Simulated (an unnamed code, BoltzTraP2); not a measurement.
# Carriers in SnCl2 (invented, CdI2 type), part 2 of 4

Wanted: the gap, valleys, effective masses and constant-relaxation-time transport of SnCl2 (invented, CdI2 type).

unnamed code; DFT PBEsol, scalar-relativistic, plane waves, PAW.

So far, gap on the ground-state mesh (eV): step 2 (a first look on a coarse mesh) 2.25.

## (3) Relaxing the structure, k-mesh 9×9×4

Band edges move by tens of meV for each per cent of volume, so cell and ions are relaxed before anything is read from the bands.

input.yaml reads:

```yaml
crystal:
  lattice:
    - [3.90323, 0.0, 0.0]
    - [-1.951615, 3.380297, 0.0]
    - [0.0, 0.0, 6.48697]
  atoms:
    - { symbol: Sn, position: [0.0, 0.0, 0.0] }
    - { symbol: Cl, position: [0.333333, 0.666667, 0.245644] }
    - { symbol: Cl, position: [0.666667, 0.333333, 0.754356] }
kpoints:
  mp_grid: { grid: [9, 9, 4] }
hamiltonian:
  xc: pbesol
scf:
  occupations: { method: gaussian, width: 0.02 }
output:
  forces: true
  stress: true
  eigenvalues: true
  write_density: true
  write_potential: true
  elf: true
  volumetric_format: npy
relax:
  adjacent_minimum: "off"
  f_tol: 0.005
  max_steps: 80
  cell: { stress_tol: 0.05 }
```

Launch:

```bash
dft run input.yaml --threads 2 --pin off --max-ram 5120MiB --backend cpu --events-out ev --progress --plain --runs-dir out
```

Numbers of over 12 decimals in the logs are rounded to 6 here.

What it wrote:

```text
[...]
Crystal: 3 atoms, lattice volume = 85.590 Å³
Basis set: ecut = 420 eV, 1689 PW (Γ), exchange–correlation on 54×54×90 points (8 copies of the dense FFT grid, shifted against one another)
Bands: 18, of which v1, the nominal top of the filled ones, is band 14 counted from 1 (13 counted from 0)
Symmetry: 12 space group operations
[...]
k-points: 43 of 324
[...]
SCF iter   1: F=—  HF=-8074.055800 eV  |F-HF|=—  |Δ(HF+E_count)|=         —  Δρ=4.72e-3  dr2=3.07e-2  ethr=1.77e-3  ⟨swp⟩=6.8  Hψ=4413  notcnv=0
[...]
SCF iter   6: F=-8074.045511 eV  HF=-8074.045511 eV  |F-HF|=5.47e-8  |Δ(HF+E_count)|=   1.23e-6  Δρ=4.24e-6  dr2=2.18e-8  ethr=3.57e-10  ⟨swp⟩=11.0  Hψ=5935  notcnv=0
SCF 1 converged in 6 iterations: F = -8074.045511 eV  dr2 = 2.18e-8
[...]
relax step   1: F+E_penalty+E_count = -8074.04551076 eV  Δ(F+E_penalty+E_count) = +0.000e0 eV  max|allowed force component| = 4.607e-1 eV/Å  Δτ_max = 0.0000 Å  P = +4.308 GPa  Ω = 85.590 Å³  (6 SCF iters, dr2 threshold 1.00e-7 eV, accepted)
Crystal: 3 atoms, lattice volume = 94.315 Å³
Basis set: ecut = 420 eV, 1809 PW (Γ), exchange–correlation on 54×54×90 points (8 copies of the dense FFT grid, shifted against one another)
[...]
iter 1 solved again at ethr=3.57e-4 eV; its pass at ethr=3.10e-3 eV (dr2=9.99e-2 eV) is discarded
[...]
SCF iter   6: F=-8074.162706 eV  HF=-8074.162705 eV  |F-HF|=5.62e-7  |Δ(HF+E_count)|=   4.92e-6  Δρ=1.17e-5  dr2=1.31e-7  ethr=1.07e-9  ⟨swp⟩=12.1  Hψ=6518  notcnv=0
SCF 2 converged in 6 iterations: F = -8074.162706 eV  dr2 = 1.31e-7
  Residual-converged pass: ⟨swp⟩=1.0  Hψ=948  notcnv=0  max |occ|·‖R‖ = 7.0e-9 eV (tolerance 1.0e-8 eV)  dr2=1.31e-7  dr2_onsite=2.33e-9  max |Δocc| = 0.0e0
relax step   2: F+E_penalty+E_count = -8074.16270597 eV  Δ(F+E_penalty+E_count) = -1.172e-1 eV  max|allowed force component| = 2.926e-1 eV/Å  Δτ_max = 0.0345 Å  P = -0.757 GPa  Ω = 94.315 Å³  energy of the carried Pulay correction = -9.944e-4 eV  (6 SCF iters, dr2 threshold 3.00e-7 eV, accepted)
Crystal: 3 atoms, lattice volume = 98.726 Å³
Basis set: ecut = 420 eV, 1911 PW (Γ), exchange–correlation on 54×54×90 points (8 copies of the dense FFT grid, shifted against one another)
[...]
SCF iter   6: F=-8074.196067 eV  HF=-8074.196067 eV  |F-HF|=1.14e-7  |Δ(HF+E_count)|=   2.47e-6  Δρ=7.57e-6  dr2=6.17e-8  ethr=1.07e-9  ⟨swp⟩=11.2  Hψ=6487  notcnv=0
SCF 3 converged in 6 iterations: F = -8074.196067 eV  dr2 = 6.17e-8
relax step   3: F+E_penalty+E_count = -8074.19606749 eV  Δ(F+E_penalty+E_count) = -3.336e-2 eV  max|allowed force component| = 4.136e-2 eV/Å  Δτ_max = 0.1204 Å  P = -0.188 GPa  Ω = 98.726 Å³  energy of the carried Pulay correction = -1.461e-3 eV  (6 SCF iters, dr2 threshold 3.00e-7 eV, accepted)
[... from here on, the SCF cycles and remarks between the steps are left out ...]
relax step   4: F+E_penalty+E_count = -8074.19665604 eV  Δ(F+E_penalty+E_count) = -5.885e-4 eV  max|allowed force component| = 4.814e-3 eV/Å  Δτ_max = 0.0091 Å  P = -0.045 GPa  Ω = 98.715 Å³  energy of the carried Pulay correction = -1.460e-3 eV  (4 SCF iters, dr2 threshold 1.96e-7 eV, accepted)
relax step   5: F+E_penalty+E_count = -8074.19684685 eV  Δ(F+E_penalty+E_count) = -1.908e-4 eV  max|allowed force component| = 5.111e-3 eV/Å  Δτ_max = 0.0014 Å  P = -0.006 GPa  Ω = 98.452 Å³  energy of the carried Pulay correction = -1.433e-3 eV  (5 SCF iters, dr2 threshold 2.58e-8 eV, accepted)
relax step   6: F+E_penalty+E_count = -8074.19753887 eV  Δ(F+E_penalty+E_count) = -6.920e-4 eV  max|allowed force component| = 1.963e-3 eV/Å  Δτ_max = 0.0195 Å  P = -0.021 GPa  Ω = 97.232 Å³  energy of the carried Pulay correction = -1.306e-3 eV  (6 SCF iters, dr2 threshold 6.64e-9 eV, accepted)
relax step   7: F+E_penalty+E_count = -8074.19792810 eV  Δ(F+E_penalty+E_count) = -3.892e-4 eV  max|allowed force component| = 9.400e-3 eV/Å  Δτ_max = 0.0719 Å  P = +0.115 GPa  Ω = 92.527 Å³  energy of the carried Pulay correction = -7.985e-4 eV  (7 SCF iters, dr2 threshold 6.49e-9 eV, rejected (line search))
relax step   8: F+E_penalty+E_count = -8074.19821259 eV  Δ(F+E_penalty+E_count) = -6.737e-4 eV  max|allowed force component| = 9.378e-4 eV/Å  Δτ_max = 0.0277 Å  P = -0.019 GPa  Ω = 95.497 Å³  energy of the carried Pulay correction = -1.122e-3 eV  (9 SCF iters, accepted)
relax step   9: F+E_penalty+E_count = -8074.19837401 eV  Δ(F+E_penalty+E_count) = -1.614e-4 eV  max|allowed force component| = 6.740e-4 eV/Å  Δτ_max = 0.0166 Å  P = +0.009 GPa  Ω = 94.418 Å³  energy of the carried Pulay correction = -1.005e-3 eV  (8 SCF iters, accepted)
relax step  10: F+E_penalty+E_count = -8074.19834705 eV  Δ(F+E_penalty+E_count) = +2.696e-5 eV  max|allowed force component| = 6.881e-5 eV/Å  Δτ_max = 0.0055 Å  P = -0.002 GPa  Ω = 94.781 Å³  energy of the carried Pulay correction = -1.045e-3 eV  (7 SCF iters, accepted)
Basis set: ecut = 420 eV, 1839 PW (Γ), exchange–correlation on 60×60×90 points (8 copies of the dense FFT grid, shifted against one another)
[...]
SCF iter   5: F=-8074.199855 eV  HF=-8074.199855 eV  |F-HF|=2.03e-10  |Δ(HF+E_count)|=  4.45e-10  Δρ=2.11e-7  dr2=2.85e-11  ethr=1.00e-12  ⟨swp⟩=6.3  Hψ=3657  notcnv=0
SCF 11 converged in 5 iterations: F = -8074.199855 eV  dr2 = 2.85e-11
relax step  11: F+E_penalty+E_count = -8074.19985536 eV  Δ(F+E_penalty+E_count) = -1.508e-3 eV  max|allowed force component| = 8.175e-4 eV/Å  Δτ_max = 0.0000 Å  P = +0.004 GPa  Ω = 94.781 Å³  stress off target by 1.03e-2 GPa  SCF on the basis re-selected at this cell (its energy is not comparable with the rows above)  (5 SCF iters)
basis re-selected at this cell: Δ(F+E_penalty+E_count) = -1.508e-3 eV, ΔP = +0.006 GPa vs the last step (what re-selecting the basis moved, of the pressure what is left beyond the Pulay correction that the steps carried, after the strain that the cell walked since its last selection, with what the two solves' SCF thresholds leave and, on support functions, any second-order correction that the steps lacked; it is no measure of the basis error at this ecutwfc). The dense FFT grid was sized anew with the basis: this SCF ran on 30×30×45 points, the steps before it on 27×27×45, so part of this shift can come from that change (see relax.cell in the input reference). [rest of the remark cut]
SCF converged after 5 iterations
Free energy (F): -8074.199855 eV
[...]
Internal energy: -8074.199855 eV  (E = F + TS)
E sigma→0 (E₀):  -8074.199855 eV
Fermi energy:    3.950393 eV
[...]
--- Forces (eV/Å), atoms counted from 1 ---
  atom   1  Sn     0.00000000     0.00000000     0.00000000
  atom   2  Cl     0.00000000     0.00000000    -0.00081748
  atom   3  Cl    -0.00000000    -0.00000000     0.00081748
  max |Σ_I F_I| component: 1.85e-17 eV/Å
--- Stress (GPa, compression-positive) ---
        0.010281       0.000000      -0.000000
       -0.000000       0.010281      -0.000000
       -0.000000      -0.000000      -0.008042
  P = ⅓ Tr σ = 0.0042 GPa (0.042 kbar)
--- Band table (eV; the first three rows and the last of 43) ---
  k-point 0: bands = [... 10 lower, 0.6573, 0.6573, 1.2346, 1.6826, 5.1516, 6.8908, 6.8908, 10.0641]
  k-point 1: bands = [... 10 lower, 0.6988, 0.6988, 0.8173, 2.1080, 5.0649, 6.8418, 6.8418, 10.3983]
  k-point 2: bands = [... 10 lower, 0.5682, 0.7246, 0.7246, 2.3691, 4.9705, 6.7942, 6.7942, 11.1611]
  k-point 42: bands = [... 10 lower, -0.4189, 1.0195, 1.0195, 2.9301, 7.0228, 7.0228, 7.4337, 11.2249]
--- Relaxed structure (10 steps of the walk, 9 accepted, 1 SCFs on fresh bases) ---
  F+E_penalty+E_count = -8074.19985536 eV   max|allowed force component| = 8.175e-4 eV/Å   (the final SCF, on the basis selected at the relaxed cell)
  cell:  # Å, volume = 94.7811 Å³
    - [4.202973, 0, 0]
    - [-2.101487, 3.639881, 3.986261621267583e-18]
    - [0, 7.649849136319152e-18, 6.195524]
  atoms:
    - { symbol: Sn, position: [0, 0, -5.3483320440107075e-19] }
    - { symbol: Cl, position: [0.333333, 0.666667, 0.240191] }
    - { symbol: Cl, position: [0.666667, 0.333333, 0.759809] }
```

It took 18 s on 2 threads of Intel Xeon Platinum 8488C (Sapphire Rapids), shared host; peak memory 0.48 GiB.

The steps of the relaxation:

| step | energy less that of the first step (eV) | largest force component (eV/Å) | pressure (GPa) | volume (Å³) |
| --- | --- | --- | --- | --- |
| 1 | 0.0000 | 0.4607 | 4.31 | 85.59 |
| 2 | -0.1172 | 0.2926 | -0.76 | 94.32 |
| 3 | -0.1506 | 0.0414 | -0.19 | 98.73 |
| 4 | -0.1511 | 0.0048 | -0.05 | 98.71 |
| 5 | -0.1513 | 0.0051 | -0.01 | 98.45 |
| 6 | -0.1520 | 0.0020 | -0.02 | 97.23 |
| 7 | -0.1524 | 0.0094 | 0.11 | 92.53 |
| 8 | -0.1527 | 0.0009 | -0.02 | 95.50 |
| 9 | -0.1529 | 0.0007 | 0.01 | 94.42 |
| 10 | -0.1528 | 0.0001 | 0.00 | 94.78 |
| 11* | -0.1543 | 0.0008 | 0.00 | 94.78 |

Relaxation steps marked * repeat the geometry before them on a plane-wave basis chosen anew for their cell, so energy and pressure can jump there. Relaxation step 7 was tried and not accepted.

The run keeps the 12 symmetry operations that it works with, so distortions that break them were not tested.

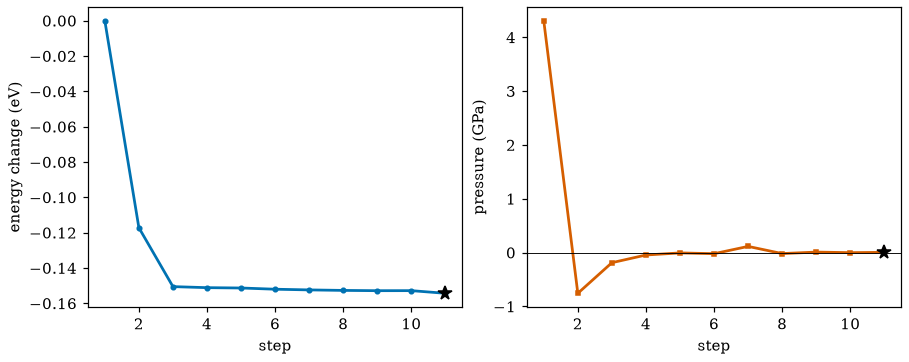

Energy and pressure along the relaxation. Stars mark steps on a basis chosen anew.

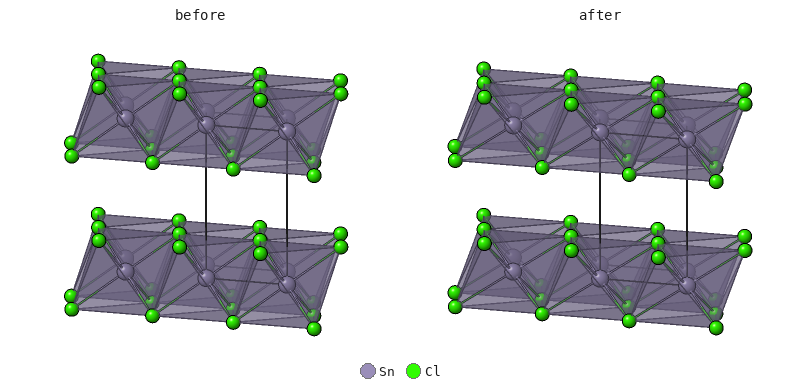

Before and after, at one scale.

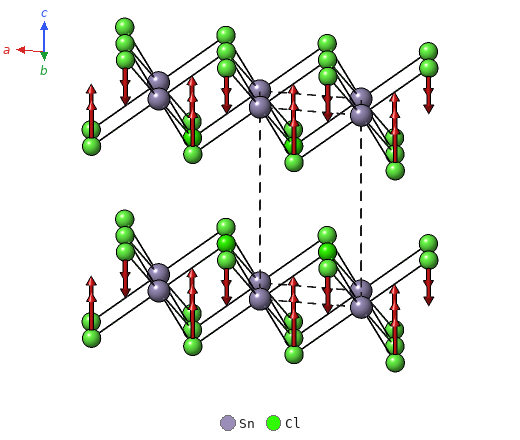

Displacements in the relaxation, exaggerated, measured against the changing cell; the longest in the cell stands for 0.03 Å. 2×1×1 cells are drawn. Some periodic images of atoms are drawn too.

| conventional cell, symmetrised | before | after | change |
| --- | --- | --- | --- |
| a (Å) | 3.903 | 4.203 | +7.7 % |
| b (Å) | 3.903 | 4.203 | +7.7 % |
| c (Å) | 6.487 | 6.196 | -4.5 % |
| volume (Å³/atom) | 28.53 | 31.59 | +10.7 % |

The atoms that moved most (Å, as changes of fractional coordinates times the final cell):

| atom | dx | dy | dz | length |
| --- | --- | --- | --- | --- |
| Cl2 | 0.000 | 0.000 | -0.034 | 0.034 |
| Cl3 | 0.000 | 0.000 | 0.034 | 0.034 |

The relaxed structure:

```xyz
3
Lattice="4.2030 0.0000 0.0000 -2.1015 3.6399 0.0000 0.0000 0.0000 6.1955" Properties=species:S:1:pos:R:3 pbc="T T T"
Sn    0.0000    0.0000    0.0000
Cl    0.0000    2.4266    1.4881
Cl    2.1015    1.2133    4.7074
```

This step gave:

```
free energy                         : -8074.1999 eV
pressure                            : 0.004174 GPa
energy per atom                     : -2691.4000 eV
volume per atom                     : 31.59 Å³
gap on the ground-state mesh        : 2.040 eV
direct gap on the ground-state mesh : 2.601 eV
```

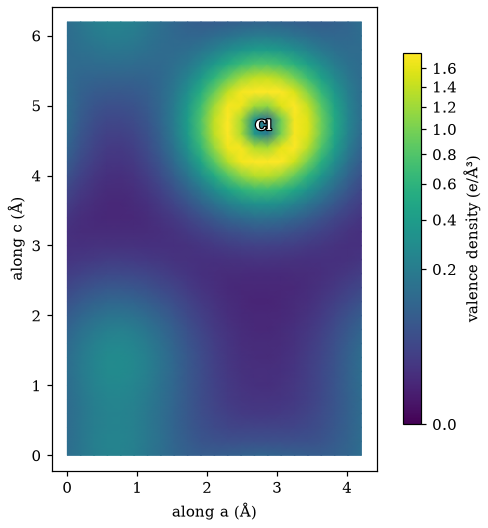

Valence density in the ac plane at fractional y = 0.333, with atoms of Cl within 0.2 Å of it. It is the smooth field of the valence electrons, not physical close to the nuclei. The colour scale is stretched toward low values.

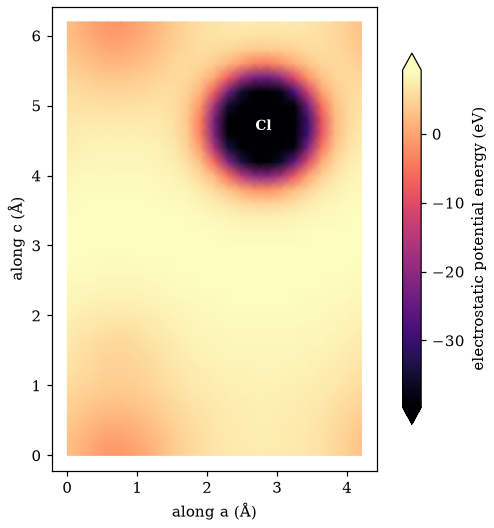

Electrostatic potential energy in the ac plane at fractional y = 0.333, with atoms of Cl within 0.2 Å of it. With pseudopotentials it is smooth inside the atoms' cores, unlike the true potential.

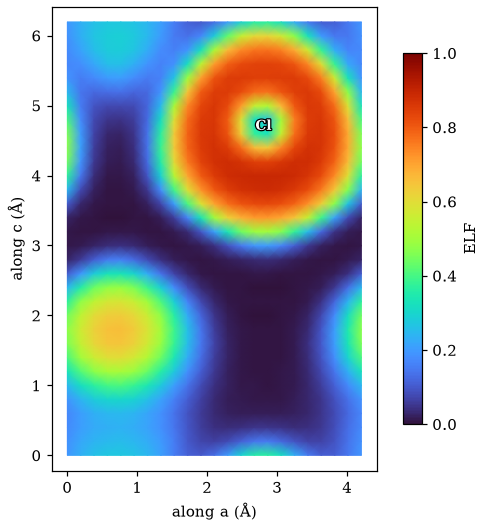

ELF in the ac plane at fractional y = 0.333, with atoms of Cl within 0.2 Å of it. It is the smooth field of the valence electrons, not physical close to the nuclei.

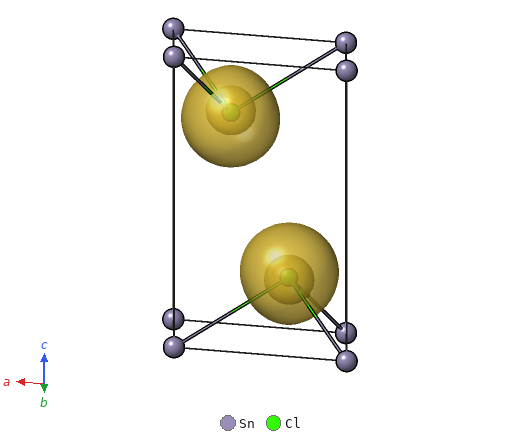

Surface of ELF = 0.81. Bonds to atoms that aren't drawn are left out.

The relaxation ends with a largest force component of 8.2e-4 eV/Å and a pressure of 0.00 GPa.

## (4) Relaxing the structure, k-mesh 9×9×6

This relaxation starts from the cell in which the run before ended, with a plane-wave basis chosen for that cell.

input.yaml, the sections that differ from step 3:

```yaml
crystal:
  lattice:
    - [4.2029731253, 0.0, 0.0]
    - [-2.1014865626, 3.6398814979, 0.0]
    - [0.0, 0.0, 6.1955239824]
  atoms:
    - { symbol: Sn, position: [0.0, 0.0, 0.0] }
    - { symbol: Cl, position: [0.3333333333, 0.6666666667, 0.240191385] }
    - { symbol: Cl, position: [0.6666666667, 0.3333333333, 0.759808615] }
kpoints:
  mp_grid: { grid: [9, 9, 6] }
# hamiltonian, scf, output, relax: as in step 3
```

What it wrote:

```text
[...]
Crystal: 3 atoms, lattice volume = 94.781 Å³
Basis set: ecut = 420 eV, 1839 PW (Γ), exchange–correlation on 60×60×90 points (8 copies of the dense FFT grid, shifted against one another)
Bands: 18, of which v1, the nominal top of the filled ones, is band 14 counted from 1 (13 counted from 0)
Symmetry: 12 space group operations
[...]
k-points: 62 of 486
[...]
--- Relaxed structure (1 steps of the walk, 1 accepted, 1 SCFs on fresh bases) ---
[...]
cell:  # Å, volume = 94.7811 Å³
    - [4.202973, -2.886771446374585e-11, 0.0]
    - [-2.101487, 3.639881, 0.0]
    - [0.0, 0.0, 6.1955239824]
  atoms:
    - { symbol: Sn, position: [0.0, 0.0, 0.0] }
    - { symbol: Cl, position: [0.333333, 0.666667, 0.240191385] }
    - { symbol: Cl, position: [0.666667, 0.333333, 0.759808615] }
[key lines of the parts left out:]
SCF converged after 5 iterations
Free energy (F): -8074.199854 eV
Fermi energy:    3.950391 eV
P = ⅓ Tr σ = 0.0042 GPa (0.042 kbar)
```

Elapsed: 4.4 s, on 2 threads; peak memory 0.48 GiB.

Little changed from the start: no atom moved by 0.005 Å and no cell edge by 0.1 %.

This step gave:

```yaml
pressure: 0.004179 GPa
```

## (5) Tighter thresholds

The runs that follow take small differences, which need a base closer to rest than an ordinary relaxation gives.

input.yaml, the sections that differ from step 4:

```yaml
scf:
  occupations: { method: fixed }
output:
  forces: true
  stress: true
  eigenvalues: true
relax:
  adjacent_minimum: "off"
  f_tol: 0.001
  max_steps: 60
  cell: { stress_tol: 0.01 }
# crystal, kpoints, hamiltonian: as in step 4
```

What it wrote:

```text
[...]
Crystal: 3 atoms, lattice volume = 94.781 Å³
Basis set: ecut = 420 eV, 1839 PW (Γ), exchange–correlation on 60×60×90 points (8 copies of the dense FFT grid, shifted against one another)
Bands: 18, of which v1, the nominal top of the filled ones, is band 14 counted from 1 (13 counted from 0)
Symmetry: 12 space group operations
[...]
k-points: 62 of 486
[...]
--- Relaxed structure (2 steps of the walk, 2 accepted, 1 SCFs on fresh bases) ---
[...]
cell:  # Å, volume = 94.8169 Å³
    - [4.204002, -2.8874782200898936e-11, 0]
    - [-2.102001, 3.640773, 0]
    - [0, 0, 6.194828]
  atoms:
    - { symbol: Sn, position: [0, 0, 0] }
    - { symbol: Cl, position: [0.333333, 0.666667, 0.240060] }
    - { symbol: Cl, position: [0.666667, 0.333333, 0.759940] }
[key lines of the parts left out:]
SCF converged after 5 iterations
Free energy (F): -8074.199857 eV
Fermi energy:    2.927074 eV
P = ⅓ Tr σ = 0.0035 GPa (0.035 kbar)
```

Elapsed: 6.1 s, on 2 threads; peak memory 0.48 GiB; 12 s of CPU time.

Little changed from the start: no atom moved by 0.005 Å and no cell edge by 0.1 %.

This step gave:

```
pressure                            : 0.003507 GPa
volume per atom                     : 31.61 Å³
gap on the ground-state mesh        : 2.039 eV
direct gap on the ground-state mesh : 2.603 eV
```

[end of part 2 of 4]

[Launcher and loader lines and one remark on files are left out of these logs.]

[Logs are printed without paths, hosts, clocks, repeated set-up lines and the standing remarks that a program may print on its own settings, such as how far it seeks lower states.]

[Hosts, paths, dates, database ids (printed as entryN), source tags and the programs' standing remarks are cut or masked in the printed files.]
